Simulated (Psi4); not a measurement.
# SiH2O2 (SMILES O[Si]O): PBE/def2-SVP (density fitting with cc-pvdz-jkfit, sweep point 2)

Aim: the vertical electron affinity of SiH2O2 at PBE/def2-SVP (density fitting with cc-pvdz-jkfit, sweep point 2), from 2 runs. 

Program for the calculation: Psi4 1.11.

### Step 1. The molecule

SiH2O2 has 5 atoms, charge 0, and is taken as a singlet. SMILES: `O[Si]O`. The shape is that of a PBE0-D4/def2-TZVP optimisation. This is one conformer, not always the lowest.

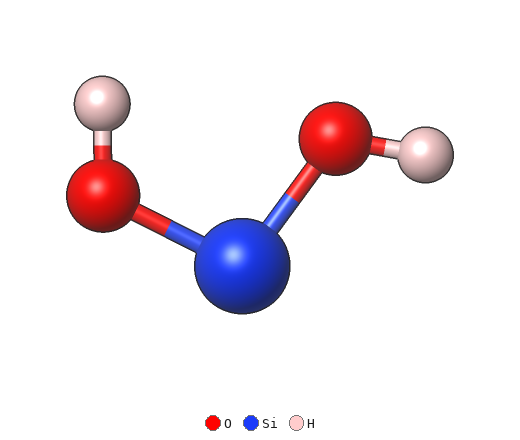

Viewed from a chosen angle; oxygen red, silicon blue, hydrogen pink.

### Step 2. A single-point energy at PBE/def2-SVP (density fitting with cc-pvdz-jkfit, sweep point 2)

run.py

```python
import psi4

psi4.set_memory('1600 MB')
psi4.set_num_threads(1)
psi4.set_output_file('output.dat', False)

molecule = psi4.geometry("""
0 1
O     -1.443200    -0.105600    -0.275000
Si    -0.212000    -0.791300     0.567700
O      1.036000     0.187500     0.068600
H     -1.231900     0.648900    -0.836100
H      1.901100    -0.013100     0.433400
units angstrom
symmetry c1
""")

options = {'basis': 'def2-SVP', 'reference': 'rks', 'puream': True, 'scf_type': 'df', 'dft_radial_points': 99, 'dft_spherical_points': 590, 'df_basis_scf': 'cc-pvdz-jkfit'}
psi4.set_options(options)

energy_value, wavefunction = psi4.energy("pbe", return_wfn=True)
print(f'pbe energy: {energy_value:.10f} Eh')
for k, v in sorted(psi4.core.scalar_variables().items()):
    print(f'{k:45s} {v:18.10f}')
```

The run is started by

```
python run.py
```

output.dat:

```text
[...]
  Running in c1 symmetry.
[...]
  Nuclear repulsion =  103.646253627355790
[...]
  Multiplicity = 1
[...]
  Nalpha       = 16
  Nbeta        = 16
[...]
    Number of basis functions: 56
[...]
   @DF-RKS iter   1:  -440.32002391842838   -8.45750e-02   1.73572e-02 DIIS/ADIIS
[...]
   @DF-RKS iter   9:  -440.68069516103850   -2.18375e-08   6.03024e-07 DIIS
[...]
    Orbital Energies [Eh]
    ---------------------
    Doubly Occupied:
       1A    -65.420514     2A    -18.766058     3A    -18.760505
       4A     -5.070543     5A     -3.487941     6A     -3.485730
       7A     -3.481226     8A     -0.919048     9A     -0.892349
      10A     -0.508826    11A     -0.467336    12A     -0.344000
      13A     -0.320430    14A     -0.305996    15A     -0.277508
      16A     -0.210494
[...]
  @DF-RKS Final Energy:  -440.68069516103850
   => Energetics <=
    Nuclear Repulsion Energy =            103.6462536273557902
    One-Electron Energy =                -815.8033224450591661
    Two-Electron Energy =                 310.0355885629130057
    DFT Exchange-Correlation Energy =     -38.5592149062481226
    Empirical Dispersion Energy =           0.0000000000000000
    VV10 Nonlocal Energy =                  0.0000000000000000
    Total Energy =                       -440.6806951610384999
[...]
 Multipole Moments:
 ------------------------------------------------------------------------------------
     Multipole            Electronic (a.u.)      Nuclear  (a.u.)        Total (a.u.)
 ------------------------------------------------------------------------------------
 L = 1.  Multiply by 2.5417464519 to convert [e a0] to [Debye]
 Dipole X            :         -0.2956595            0.9827718            0.6871123
 Dipole Y            :         -0.8279463            1.2000747            0.3721284
 Dipole Z            :          0.6002479           -0.7406014           -0.1403535
 Magnitude           :                                                    0.7939156
[...]
```

The script printed:

```text
pbe energy: -440.6806951610 Eh
CURRENT ENERGY                                   -440.6806951610
CURRENT REFERENCE ENERGY                         -440.6806951610
DD SOLVATION ENERGY                                 0.0000000000
DFT FUNCTIONAL TOTAL ENERGY                      -440.6806951610
DFT TOTAL ENERGY                                 -440.6806951610
DFT VV10 ENERGY                                     0.0000000000
DFT XC ENERGY                                     -38.5592149062
GRID ELECTRONS ALPHA                               16.0000002075
GRID ELECTRONS BETA                                16.0000002075
GRID ELECTRONS TOTAL                               32.0000004149
NUCLEAR REPULSION ENERGY                          103.6462536274
ONE-ELECTRON ENERGY                              -815.8033224451
PCM POLARIZATION ENERGY                             0.0000000000
PE ENERGY                                           0.0000000000
SCF ITERATION ENERGY                             -440.6806951610
SCF ITERATIONS                                      9.0000000000
SCF TOTAL ENERGY                                 -440.6806951610
TWO-ELECTRON ENERGY                               310.0355885629
XC GRID RADIAL POINTS                              99.0000000000
XC GRID SPHERICAL POINTS                          590.0000000000
XC GRID TOTAL POINTS                           279430.0000000000
```

Run time: 12 s. Hardware: 1 thread of Intel Xeon at 2.50GHz (Skylake/Cascade Lake), shared host; peak memory 0.61 GiB.

### Step 3. The doublet anion, same level

job.py

```python
import psi4

psi4.set_memory('1600 MB')
psi4.set_num_threads(1)
psi4.set_output_file('h2o2si.out', False)

m = psi4.geometry("""
-1 2
O     -1.443200    -0.105600    -0.275000
Si    -0.212000    -0.791300     0.567700
O      1.036000     0.187500     0.068600
H     -1.231900     0.648900    -0.836100
H      1.901100    -0.013100     0.433400
symmetry c1
""")

psi4.set_options({
    'reference': 'uks',
    'puream': True,
    'scf_type': 'df',
    'dft_radial_points': 99,
    'dft_spherical_points': 590,
    'df_basis_scf': 'cc-pvdz-jkfit',
    'maxiter': 100,
})

E, wfn = psi4.energy('pbe/def2-SVP', return_wfn=True)
print(f'pbe/def2-SVP energy: {E:.10f} Eh')
```

The run is started by

```
python job.py
```

h2o2si.out:

```text
[...]
  Running in c1 symmetry.
[...]
  Nuclear repulsion =  103.646253627355790
[...]
  Multiplicity = 2
[...]
  Nalpha       = 17
  Nbeta        = 16
[...]
    Number of basis functions: 56
[...]
   @DF-UKS iter   1:  -440.17110526202680    6.43437e-02   1.87547e-02 ADIIS/DIIS
[...]
   @DF-UKS iter  10:  -440.62447414067367   -7.76885e-09   5.86334e-07 DIIS
[...]
   @S^2 Observed:                7.535807862E-01
[...]
    Orbital Energies [Eh]
    ---------------------
    Alpha Occupied:
       1A    -65.134946     2A    -18.513259     3A    -18.506465
       4A     -4.785154     5A     -3.202013     6A     -3.199237
       7A     -3.198027     8A     -0.672436     9A     -0.647380
      10A     -0.263119    11A     -0.225071    12A     -0.101409
      13A     -0.075566    14A     -0.065599    15A     -0.032606
      16A      0.036375    17A      0.174143
    Alpha Virtual:
      18A      0.219501    19A      0.231654    20A      0.295711
      21A      0.323426    22A      0.411675    23A      0.601805
      24A      0.614397    25A      0.663909    26A      0.711012
[...]
  @DF-UKS Final Energy:  -440.62447414067367
   => Energetics <=
    Nuclear Repulsion Energy =            103.6462536273557902
    One-Electron Energy =                -824.0112127883280664
    Two-Electron Energy =                 318.5873728949617885
    DFT Exchange-Correlation Energy =     -38.8468878746631674
    Empirical Dispersion Energy =           0.0000000000000000
    VV10 Nonlocal Energy =                  0.0000000000000000
    Total Energy =                       -440.6244741406736694
[...]
 Multipole Moments:
 ------------------------------------------------------------------------------------
     Multipole            Electronic (a.u.)      Nuclear  (a.u.)        Total (a.u.)
 ------------------------------------------------------------------------------------
 L = 1.  Multiply by 2.5417464519 to convert [e a0] to [Debye]
 Dipole X            :         -0.3481360            0.9827718            0.6346358
 Dipole Y            :         -0.1519022            1.2000747            1.0481726
 Dipole Z            :          0.0415497           -0.7406014           -0.6990517
 Magnitude           :                                                    1.4107096
[...]
```

The script printed:

```text
pbe/def2-SVP energy: -440.6244741407 Eh
```

Wall time 20 s (1 thread of Intel Xeon at 2.50GHz (Skylake/Cascade Lake), shared host); peak memory 0.61 GiB.

### Step 4. Outcome

At PBE/def2-SVP (density fitting with cc-pvdz-jkfit, sweep point 2):

| quantity | value |
| --- | --- |
| singlet SiH2O2: total energy | -440.68070 Eh |
| singlet SiH2O2: dipole moment | 2.02 D |
| singlet SiH2O2: HOMO energy | -5.73 eV |
| singlet SiH2O2: LUMO energy | -1.63 eV |
| singlet SiH2O2: HOMO–LUMO gap | 4.10 eV |
| doublet anion: total energy | -440.62447 Eh |
| doublet anion: HOMO energy (highest over α and β) | 4.74 eV |
| doublet anion: LUMO energy (lowest over α and β) | 5.97 eV |
| doublet anion: ⟨S²⟩ | 0.754 |
| vertical electron affinity (to the doublet anion) | -1.530 eV |

What this shows: The anion lies 1.53 eV (148 kJ/mol) above the neutral: the electron isn't bound at this level, and such a value depends on the basis. Without diffuse functions anions come out too high. The HOMO (doublet anion) lies at positive energy, 4.74 eV, as semi-local functionals often give for anions; only total energies tell whether the electron is bound.
